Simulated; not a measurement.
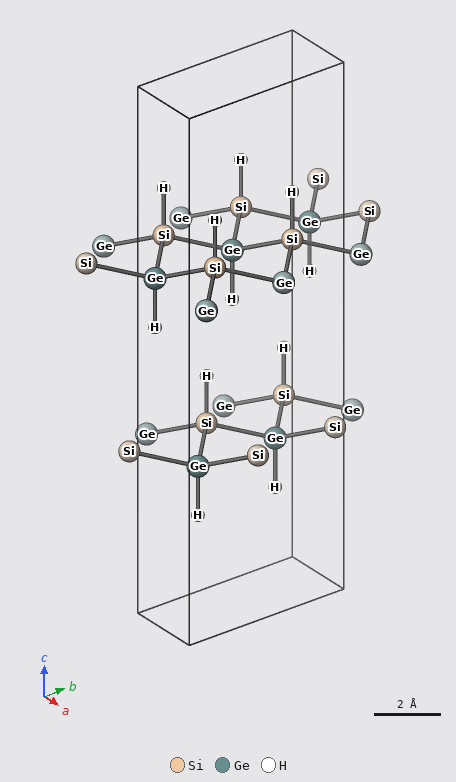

Fig. 1: The structure as given in the input (ball-and-stick view of the 1 × 2 repeat of the cell, with the vacuum cut short, seen slightly off an axis; neighbours outside the cell are drawn fainter). An atom can appear more than once, as a periodic image. Near neighbours in the periodic cell (some may lie outside the picture): Si has 3 Ge at 2.39 Å and 1 H at 1.50 Å; Ge has 1 H at 1.55 Å and 3 Si at 2.39 Å; H has 1 Si at 1.50 Å; H has 1 Ge at 1.55 Å.

Geometry relaxation of GeSiH2 (part 1 of 3)

The run: geometry relaxation of GeSiH2 (slab, 8 atoms in the cell). Method and program: DFT PBE+D3(BJ), scalar-relativistic, plane waves, PAW, no spin polarisation.

The input holds or restrains some coordinates. Forces given for the steps count only the free coordinates.

## The input
```yaml
crystal:
  lattice:
    - [3.9484796461, 0.0, 0.0]
    - [-1.974239823, 3.4194836798, 0.0]
    - [0.0, 0.0, 25.0598163221]
  atoms:
    - { symbol: Si, position: [0.3333333333, 0.6666666667, 0.2704427776] }
    - { symbol: Ge, position: [0.6666666667, 0.3333333333, 0.2413643841] }
    - { symbol: H, position: [0.3333333333, 0.6666666667, 0.3303228869] }
    - { symbol: H, position: [0.6666666667, 0.3333333333, 0.1795703505] }
    - { symbol: Si, position: [0.0, 1.3333333333, 0.5062796171] }
    - { symbol: Ge, position: [0.3333333333, 1.0, 0.4771615793] }
    - { symbol: H, position: [0.0, 1.3333333333, 0.5661491775] }
    - { symbol: H, position: [0.3333333333, 1.0, 0.4153763695] }
basis:
  ecutwfc: 420
kpoints:
  mp_grid: { grid: [9, 9, 1] }
hamiltonian:
  xc: pbe
  dispersion: d3bj
scf:
  occupations: { method: gaussian, width: 0.05 }
output:
  forces: true
  eigenvalues: true
relax:
  adjacent_minimum: "off"
  f_tol: 0.003
  max_steps: 20
  constraints: [{ site: 3 }, { sites: [0, 1, 2, 4, 5, 6, 7], fix: xy }]
efield:
  axis: 3
  dipole_correction: true
  ramp_width: 0.04
```

Launch command:
```bash
dft run input.yaml --threads 1 --pin off --max-ram 3072MiB --backend cpu --events-out ev --progress --plain --runs-dir out
```

## What the program printed
```
Engine: dft, x86_64-unknown-linux-gnu
Pseudopotentials: kind: paw
Pseudopotential: Si, paw, valence charge 4, recommended cutoff 420 eV (normal), Si.paw
Pseudopotential: Ge, paw, valence charge 14, recommended cutoff 420 eV (normal), Ge.paw
Pseudopotential: H, paw, valence charge 1, recommended cutoff 420 eV (normal), H.paw
Functional definition: PBE
  parameter kappa = 0.804
  parameter beta = 0.06672455060314922
  exchange = pbe_x(kappa = kappa, mu = beta*pi^2/3)
  correlation = pbe_c(beta = beta)
Crystal: 8 atoms, lattice volume = 338.352 Å³
Basis set: ecut = 420 eV, 6719 PW (Γ), exchange–correlation on 54×54×360 points (8 copies of the dense FFT grid, shifted against one another)
Bands: 28, of which v1, the nominal top of the filled ones, is band 20 counted from 1 (19 counted from 0)
Symmetry: 1 space group operations
Space group: P1 (ITA 1), of the structure as read, at distance tolerance 7.0e-5 Å
k-points: 41 of 81 (time reversal used)
Non-local potential: Si, projectors of the file, l = 0: 2, l = 1: 2, l = 2: 2
Non-local potential: Ge, projectors of the file, l = 0: 2, l = 1: 2, l = 2: 3, l = 3: 1
Non-local potential: H, projectors of the file, l = 0: 2, l = 1: 1
PAW form: soft (Blöchl's): semilocal exchange-correlation on the pseudo side does not see the compensation charge
PAW one-centre angular grid: Si, 110 points (default); XC on 64 Gauss nodes
PAW one-centre angular grid: Ge, 590 points (default); XC on 64 Gauss nodes
PAW one-centre angular grid: H, 110 points (default); XC on 64 Gauss nodes
Initial density: superposition of atomic densities (neutral atoms: chi_scale 0, normalization atom), corrected by the library's trained network
Initial wavefunctions: pseudopotential atomic-orbital guess
Functional: x = pbe(κ = 0.804, μ = 0.2195149727645171), c = pbe(β = 0.06672455060314922)
SCF iter   1: F=—  HF=-9925.285065 eV  |F-HF|=—  |Δ(HF+E_count)|=         —  Δρ=1.18e-3  dr2=2.21e-2  ethr=1.77e-3  p=0.053 e·Å  D=2.86e-2 V/Å  ΔV_dip=-0.72 eV  dr2_dipole=9.43e-3  V_vac-E_F(+/−)=3.86/4.57 eV  ⟨swp⟩=7.3  Hψ=6249  notcnv=0  defer=3
efield: sawtooth ramp at fractional position 0.8529 (placed from the atoms, in the widest stretch of the axis that holds none; the zero of the levels goes with the place), width 0.0400; the density the first Hamiltonian is built on has a dipole p = 0.053 e·Å; the dipole correction subtracts the counter field D = 2.86e-2 V/Å, which shifts the + side's vacuum level by -0.72 eV against the − side's; the planar-averaged density in the ramp window peaks in size at 1.4e-5 e/Å³
preconditioner: auto → Resta (q_TF=auto, 1.911 Å⁻¹)  ε∞=2.0  [insulator: Δε(μ)=1.541 eV  Ē_g=9.110 eV  σ=0.050 eV  W_gap=1.00  n_scr=44 (ndim 8)  ℏωp=9.0 eV  f_vac=0.582  D(μ)=0.00/eV (n_scr^D=0)  ε∞_Penn≈2.0  vacuum switching on, ρ_ref=6.0e-3 e/Å³]
SCF iter   2: F=—  HF=-9925.280699 eV  |F-HF|=—  |Δ(HF+E_count)|=   4.37e-3  Δρ=7.58e-4  dr2=3.54e-3  ethr=5.54e-5  p=0.004 e·Å  D=2.32e-3 V/Å  ΔV_dip=-0.06 eV  dr2_dipole=2.85e-4  V_vac-E_F(+/−)=4.10/4.16 eV  ⟨swp⟩=3.9  Hψ=2661  notcnv=0  defer=95
SCF iter   3: F=—  HF=-9925.280643 eV  |F-HF|=—  |Δ(HF+E_count)|=   5.57e-5  Δρ=3.07e-4  dr2=4.53e-4  ethr=8.84e-6  p=0.012 e·Å  D=6.34e-3 V/Å  ΔV_dip=-0.16 eV  dr2_dipole=8.70e-5  V_vac-E_F(+/−)=4.04/4.20 eV  ⟨swp⟩=2.4  Hψ=1568  notcnv=0  defer=95
SCF iter   4: F=—  HF=-9925.281187 eV  |F-HF|=—  |Δ(HF+E_count)|=   5.43e-4  Δρ=8.87e-5  dr2=3.59e-5  ethr=1.13e-6  p=0.005 e·Å  D=2.50e-3 V/Å  ΔV_dip=-0.06 eV  dr2_dipole=3.14e-9  V_vac-E_F(+/−)=4.05/4.12 eV  ⟨swp⟩=3.0  Hψ=1984  notcnv=0  defer=95
SCF iter   5: F=—  HF=-9925.281193 eV  |F-HF|=—  |Δ(HF+E_count)|=   5.77e-6  Δρ=3.01e-5  dr2=5.77e-6  ethr=8.97e-8  p=0.004 e·Å  D=2.17e-3 V/Å  ΔV_dip=-0.05 eV  dr2_dipole=2.03e-7  V_vac-E_F(+/−)=4.05/4.11 eV  ⟨swp⟩=2.0  Hψ=1968  notcnv=0  defer=95
SCF iter   6: F=—  HF=-9925.281193 eV  |F-HF|=—  |Δ(HF+E_count)|=   5.13e-7  Δρ=1.42e-5  dr2=7.94e-7  ethr=1.44e-8  p=0.004 e·Å  D=1.98e-3 V/Å  ΔV_dip=-0.05 eV  dr2_dipole=2.06e-10  V_vac-E_F(+/−)=4.05/4.10 eV  ⟨swp⟩=2.0  Hψ=1873  notcnv=0  defer=95
SCF iter   7: F=-9925.281194 eV  HF=-9925.281194 eV  |F-HF|=3.37e-8  |Δ(HF+E_count)|=   9.96e-7  Δρ=5.00e-6  dr2=1.74e-7  ethr=5.62e-10  p=0.004 e·Å  D=1.94e-3 V/Å  ΔV_dip=-0.05 eV  dr2_dipole=1.36e-8  V_vac-E_F(+/−)=4.06/4.10 eV  ⟨swp⟩=12.2  Hψ=5512  notcnv=0
SCF 1 converged in 7 iterations: F = -9925.281194 eV  dr2 = 1.74e-7
  greatest PAW one-centre occupation: 0.998 electrons in one spin orbital (limit 2), on the Ge atom at site 5 (counted from 0), in its partial waves of l = 2
relax step   1: F+E_penalty+E_count = -9925.28119412 eV  Δ(F+E_penalty+E_count) = +0.000e0 eV  max|allowed force component| = 3.467e-2 eV/Å  Δτ_max = 0.0000 Å  (7 SCF iters, dr2 threshold 2.25e-7 eV, accepted)
Initial density: handed on by an earlier stage of this run
Initial wavefunctions: those handed on with the density
iter 1 solved again at ethr=2.34e-4 eV; its pass at ethr=3.10e-3 eV (dr2=9.37e-2 eV) is discarded
SCF iter   1: F=—  HF=-9925.299937 eV  |F-HF|=—  |Δ(HF+E_count)|=         —  Δρ=6.54e-3  dr2=9.54e-2  ethr=2.34e-4  p=0.004 e·Å  D=1.94e-3 V/Å  ΔV_dip=-0.05 eV  dr2_dipole=2.15e-3  V_vac-E_F(+/−)=4.05/4.10 eV  ⟨swp⟩=1.6  Hψ=4757  notcnv=0  defer=96
efield: sawtooth ramp at fractional position 0.8529 (handed on by an earlier solve), width 0.0400; the density the first Hamiltonian is built on has a dipole p = 0.004 e·Å; the dipole correction subtracts the counter field D = 1.94e-3 V/Å, which shifts the + side's vacuum level by -0.05 eV against the − side's; the planar-averaged density in the ramp window peaks in size at 6.6e-6 e/Å³
preconditioner: auto → Resta (q_TF=auto, 1.911 Å⁻¹)  ε∞=2.0  [insulator: Δε(μ)=1.827 eV  Ē_g=9.132 eV  σ=0.050 eV  W_gap=1.00  n_scr=44 (ndim 8)  ℏωp=9.0 eV  f_vac=0.582  D(μ)=0.00/eV (n_scr^D=0)  ε∞_Penn≈2.0  vacuum switching on, ρ_ref=6.0e-3 e/Å³]
SCF iter   2: F=—  HF=-9925.287742 eV  |F-HF|=—  |Δ(HF+E_count)|=   1.22e-2  Δρ=2.76e-3  dr2=1.76e-2  ethr=2.34e-4  p=0.027 e·Å  D=1.43e-2 V/Å  ΔV_dip=-0.36 eV  dr2_dipole=9.48e-4  V_vac-E_F(+/−)=3.80/4.16 eV  ⟨swp⟩=3.2  Hψ=1703  notcnv=0  defer=96
SCF iter   3: F=—  HF=-9925.285982 eV  |F-HF|=—  |Δ(HF+E_count)|=   1.76e-3  Δρ=1.37e-3  dr2=5.61e-3  ethr=4.41e-5  p=0.005 e·Å  D=2.66e-3 V/Å  ΔV_dip=-0.07 eV  dr2_dipole=1.88e-4  V_vac-E_F(+/−)=4.02/4.09 eV  ⟨swp⟩=3.0  Hψ=1534  notcnv=0  defer=96
SCF iter   4: F=—  HF=-9925.285403 eV  |F-HF|=—  |Δ(HF+E_count)|=   5.78e-4  Δρ=1.10e-4  dr2=5.75e-5  ethr=1.40e-5  p=0.006 e·Å  D=3.33e-3 V/Å  ΔV_dip=-0.08 eV  dr2_dipole=9.69e-6  V_vac-E_F(+/−)=4.01/4.09 eV  ⟨swp⟩=1.3  Hψ=1497  notcnv=0  defer=92
SCF iter   5: F=—  HF=-9925.285374 eV  |F-HF|=—  |Δ(HF+E_count)|=   2.96e-5  Δρ=4.66e-5  dr2=9.26e-6  ethr=1.44e-7  p=0.004 e·Å  D=2.16e-3 V/Å  ΔV_dip=-0.05 eV  dr2_dipole=2.02e-8  V_vac-E_F(+/−)=4.03/4.09 eV  ⟨swp⟩=2.0  Hψ=1855  notcnv=0  defer=92
SCF iter   6: F=—  HF=-9925.285374 eV  |F-HF|=—  |Δ(HF+E_count)|=   3.96e-7  Δρ=1.76e-5  dr2=1.29e-6  ethr=2.31e-8  p=0.004 e·Å  D=2.09e-3 V/Å  ΔV_dip=-0.05 eV  dr2_dipole=1.71e-7  V_vac-E_F(+/−)=4.04/4.09 eV  ⟨swp⟩=2.0  Hψ=1877  notcnv=0  defer=92
SCF iter   7: F=—  HF=-9925.285375 eV  |F-HF|=—  |Δ(HF+E_count)|=   6.59e-7  Δρ=5.59e-6  dr2=2.44e-7  ethr=3.22e-9  p=0.004 e·Å  D=1.92e-3 V/Å  ΔV_dip=-0.05 eV  dr2_dipole=2.21e-8  V_vac-E_F(+/−)=4.04/4.09 eV  ⟨swp⟩=2.0  Hψ=1876  notcnv=0  defer=92
SCF iter   8: F=-9925.285375 eV  HF=-9925.285375 eV  |F-HF|=1.72e-8  |Δ(HF+E_count)|=   3.11e-8  Δρ=2.72e-6  dr2=2.25e-8  ethr=1.88e-10  p=0.004 e·Å  D=1.95e-3 V/Å  ΔV_dip=-0.05 eV  dr2_dipole=1.38e-9  V_vac-E_F(+/−)=4.04/4.09 eV  ⟨swp⟩=12.2  Hψ=5695  notcnv=0
SCF 2 converged in 8 iterations: F = -9925.285375 eV  dr2 = 2.25e-8
relax step   2: F+E_penalty+E_count = -9925.28537486 eV  Δ(F+E_penalty+E_count) = -4.181e-3 eV  max|allowed force component| = 2.129e-2 eV/Å  Δτ_max = 0.1068 Å  (8 SCF iters, dr2 threshold 7.51e-8 eV, accepted)
iter 1 solved again at ethr=7.90e-4 eV; its pass at ethr=3.10e-3 eV (dr2=3.16e-1 eV) is discarded
SCF iter   1: F=—  HF=-9925.339657 eV  |F-HF|=—  |Δ(HF+E_count)|=         —  Δρ=1.20e-2  dr2=3.25e-1  ethr=7.90e-4  p=0.004 e·Å  D=1.94e-3 V/Å  ΔV_dip=-0.05 eV  dr2_dipole=7.80e-3  V_vac-E_F(+/−)=4.07/4.12 eV  ⟨swp⟩=1.0  Hψ=5468  notcnv=0  defer=40
efield: sawtooth ramp at fractional position 0.8529 (handed on by an earlier solve), width 0.0400; the density the first Hamiltonian is built on has a dipole p = 0.004 e·Å; the dipole correction subtracts the counter field D = 1.94e-3 V/Å, which shifts the + side's vacuum level by -0.05 eV against the − side's; the planar-averaged density in the ramp window peaks in size at 7.7e-6 e/Å³
preconditioner: auto → Resta (q_TF=auto, 1.911 Å⁻¹)  ε∞=2.0  [insulator: Δε(μ)=1.803 eV  Ē_g=9.154 eV  σ=0.050 eV  W_gap=1.00  n_scr=44 (ndim 8)  ℏωp=9.0 eV  f_vac=0.585  D(μ)=0.00/eV (n_scr^D=0)  ε∞_Penn≈2.0  vacuum switching on, ρ_ref=6.1e-3 e/Å³]
SCF iter   2: F=—  HF=-9925.298196 eV  |F-HF|=—  |Δ(HF+E_count)|=   4.15e-2  Δρ=5.12e-3  dr2=6.04e-2  ethr=7.90e-4  p=0.048 e·Å  D=2.55e-2 V/Å  ΔV_dip=-0.64 eV  dr2_dipole=3.51e-3  V_vac-E_F(+/−)=3.61/4.25 eV  ⟨swp⟩=3.2  Hψ=1904  notcnv=0  defer=47
SCF iter   3: F=—  HF=-9925.292399 eV  |F-HF|=—  |Δ(HF+E_count)|=   5.80e-3  Δρ=2.46e-3  dr2=1.90e-2  ethr=1.51e-4  p=0.005 e·Å  D=2.57e-3 V/Å  ΔV_dip=-0.06 eV  dr2_dipole=7.80e-4  V_vac-E_F(+/−)=4.03/4.10 eV  ⟨swp⟩=3.0  Hψ=1882  notcnv=0  defer=92
SCF iter   4: F=—  HF=-9925.290434 eV  |F-HF|=—  |Δ(HF+E_count)|=   1.96e-3  Δρ=2.20e-4  dr2=1.95e-4  ethr=4.74e-5  p=0.008 e·Å  D=4.33e-3 V/Å  ΔV_dip=-0.11 eV  dr2_dipole=3.44e-5  V_vac-E_F(+/−)=4.00/4.11 eV  ⟨swp⟩=2.1  Hψ=1496  notcnv=0  defer=92
SCF iter   5: F=—  HF=-9925.290490 eV  |F-HF|=—  |Δ(HF+E_count)|=   5.62e-5  Δρ=8.32e-5  dr2=3.15e-5  ethr=4.89e-7  p=0.004 e·Å  D=2.02e-3 V/Å  ΔV_dip=-0.05 eV  dr2_dipole=2.10e-7  V_vac-E_F(+/−)=4.05/4.10 eV  ⟨swp⟩=2.0  Hψ=1861  notcnv=0  defer=92
SCF iter   6: F=—  HF=-9925.290473 eV  |F-HF|=—  |Δ(HF+E_count)|=   1.71e-5  Δρ=3.27e-5  dr2=4.68e-6  ethr=7.87e-8  p=0.004 e·Å  D=1.96e-3 V/Å  ΔV_dip=-0.05 eV  dr2_dipole=6.75e-7  V_vac-E_F(+/−)=4.05/4.10 eV  ⟨swp⟩=2.0  Hψ=1876  notcnv=0  defer=92
SCF iter   7: F=—  HF=-9925.290487 eV  |F-HF|=—  |Δ(HF+E_count)|=   1.32e-5  Δρ=1.08e-5  dr2=8.85e-7  ethr=1.17e-8  p=0.003 e·Å  D=1.66e-3 V/Å  ΔV_dip=-0.04 eV  dr2_dipole=7.32e-8  V_vac-E_F(+/−)=4.06/4.10 eV  ⟨swp⟩=2.0  Hψ=1965  notcnv=0  defer=92
SCF iter   8: F=—  HF=-9925.290487 eV  |F-HF|=—  |Δ(HF+E_count)|=   7.31e-8  Δρ=4.75e-6  dr2=6.10e-8  ethr=2.21e-9  p=0.003 e·Å  D=1.70e-3 V/Å  ΔV_dip=-0.04 eV  dr2_dipole=1.17e-9  V_vac-E_F(+/−)=4.06/4.10 eV  ⟨swp⟩=2.0  Hψ=1875  notcnv=0  defer=92
SCF iter   9: F=-9925.290487 eV  HF=-9925.290487 eV  |F-HF|=9.77e-9  |Δ(HF+E_count)|=   9.51e-8  Δρ=1.16e-6  dr2=4.56e-9  ethr=7.08e-11  p=0.003 e·Å  D=1.70e-3 V/Å  ΔV_dip=-0.04 eV  dr2_dipole=1.47e-10  V_vac-E_F(+/−)=4.06/4.10 eV  ⟨swp⟩=12.2  Hψ=4937  notcnv=0
SCF 3 converged in 9 iterations: F = -9925.290487 eV  dr2 = 4.56e-9
relax step   3: F+E_penalty+E_count = -9925.29048675 eV  Δ(F+E_penalty+E_count) = -5.112e-3 eV  max|allowed force component| = 1.246e-2 eV/Å  Δτ_max = 0.1992 Å  (9 SCF iters, dr2 threshold 2.83e-8 eV, accepted)
iter 1 solved again at ethr=3.15e-4 eV; its pass at ethr=3.10e-3 eV (dr2=1.26e-1 eV) is discarded
SCF iter   1: F=—  HF=-9925.310758 eV  |F-HF|=—  |Δ(HF+E_count)|=         —  Δρ=7.64e-3  dr2=1.29e-1  ethr=3.15e-4  p=0.003 e·Å  D=1.70e-3 V/Å  ΔV_dip=-0.04 eV  dr2_dipole=3.17e-3  V_vac-E_F(+/−)=4.08/4.12 eV  ⟨swp⟩=1.6  Hψ=4798  notcnv=0  defer=95
efield: sawtooth ramp at fractional position 0.8529 (handed on by an earlier solve), width 0.0400; the density the first Hamiltonian is built on has a dipole p = 0.003 e·Å; the dipole correction subtracts the counter field D = 1.70e-3 V/Å, which shifts the + side's vacuum level by -0.04 eV against the − side's; the planar-averaged density in the ramp window peaks in size at 9.0e-6 e/Å³
preconditioner: auto → Resta (q_TF=auto, 1.911 Å⁻¹)  ε∞=2.0  [insulator: Δε(μ)=1.833 eV  Ē_g=9.157 eV  σ=0.050 eV  W_gap=1.00  n_scr=44 (ndim 8)  ℏωp=9.0 eV  f_vac=0.587  D(μ)=0.00/eV (n_scr^D=0)  ε∞_Penn≈2.0  vacuum switching on, ρ_ref=6.1e-3 e/Å³]
SCF iter   2: F=—  HF=-9925.294247 eV  |F-HF|=—  |Δ(HF+E_count)|=   1.65e-2  Δρ=3.24e-3  dr2=2.41e-2  ethr=3.15e-4  p=0.031 e·Å  D=1.67e-2 V/Å  ΔV_dip=-0.42 eV  dr2_dipole=1.53e-3  V_vac-E_F(+/−)=3.78/4.20 eV  ⟨swp⟩=3.2  Hψ=1836  notcnv=0  defer=93
SCF iter   3: F=—  HF=-9925.291805 eV  |F-HF|=—  |Δ(HF+E_count)|=   2.44e-3  Δρ=1.60e-3  dr2=7.85e-3  ethr=6.03e-5  p=0.003 e·Å  D=1.79e-3 V/Å  ΔV_dip=-0.04 eV  dr2_dipole=3.51e-4  V_vac-E_F(+/−)=4.06/4.10 eV  ⟨swp⟩=3.1  Hψ=1625  notcnv=0  defer=93
SCF iter   4: F=—  HF=-9925.290955 eV  |F-HF|=—  |Δ(HF+E_count)|=   8.50e-4  Δρ=1.31e-4  dr2=7.48e-5  ethr=1.96e-5  p=0.006 e·Å  D=3.06e-3 V/Å  ΔV_dip=-0.08 eV  dr2_dipole=1.58e-5  V_vac-E_F(+/−)=4.04/4.11 eV  ⟨swp⟩=1.3  Hψ=1477  notcnv=0  defer=87
SCF iter   5: F=—  HF=-9925.290939 eV  |F-HF|=—  |Δ(HF+E_count)|=   1.63e-5  Δρ=5.53e-5  dr2=1.65e-5  ethr=1.87e-7  p=0.003 e·Å  D=1.57e-3 V/Å  ΔV_dip=-0.04 eV  dr2_dipole=3.54e-7  V_vac-E_F(+/−)=4.06/4.10 eV  ⟨swp⟩=2.0  Hψ=1898  notcnv=0  defer=89
SCF iter   6: F=—  HF=-9925.290950 eV  |F-HF|=—  |Δ(HF+E_count)|=   1.08e-5  Δρ=2.21e-5  dr2=2.80e-6  ethr=4.13e-8  p=0.003 e·Å  D=1.62e-3 V/Å  ΔV_dip=-0.04 eV  dr2_dipole=4.23e-7  V_vac-E_F(+/−)=4.07/4.11 eV  ⟨swp⟩=2.0  Hψ=1886  notcnv=0  defer=90
SCF iter   7: F=—  HF=-9925.290951 eV  |F-HF|=—  |Δ(HF+E_count)|=   8.46e-7  Δρ=8.16e-6  dr2=5.16e-7  ethr=7.01e-9  p=0.003 e·Å  D=1.38e-3 V/Å  ΔV_dip=-0.03 eV  dr2_dipole=3.55e-8  V_vac-E_F(+/−)=4.07/4.10 eV  ⟨swp⟩=2.0  Hψ=1324  notcnv=0  defer=90
SCF iter   8: F=-9925.290951 eV  HF=-9925.290951 eV  |F-HF|=4.41e-8  |Δ(HF+E_count)|=   2.03e-9  Δρ=3.46e-6  dr2=2.58e-8  ethr=1.33e-10  p=0.003 e·Å  D=1.41e-3 V/Å  ΔV_dip=-0.04 eV  dr2_dipole=1.59e-10  V_vac-E_F(+/−)=4.07/4.11 eV  ⟨swp⟩=10.9  Hψ=6026  notcnv=0
SCF 4 converged in 8 iterations: F = -9925.290951 eV  dr2 = 2.58e-8
relax step   4: F+E_penalty+E_count = -9925.29095086 eV  Δ(F+E_penalty+E_count) = -4.641e-4 eV  max|allowed force component| = 1.093e-2 eV/Å  Δτ_max = 0.1251 Å  (8 SCF iters, dr2 threshold 5.32e-8 eV, accepted)
```

A run of the PBE+D3(BJ) relaxation behind this (8 atoms in its input) took 2.6 min on one thread of Intel Xeon 6975P-C (Granite Rapids). The host was shared, and the program was a development build.
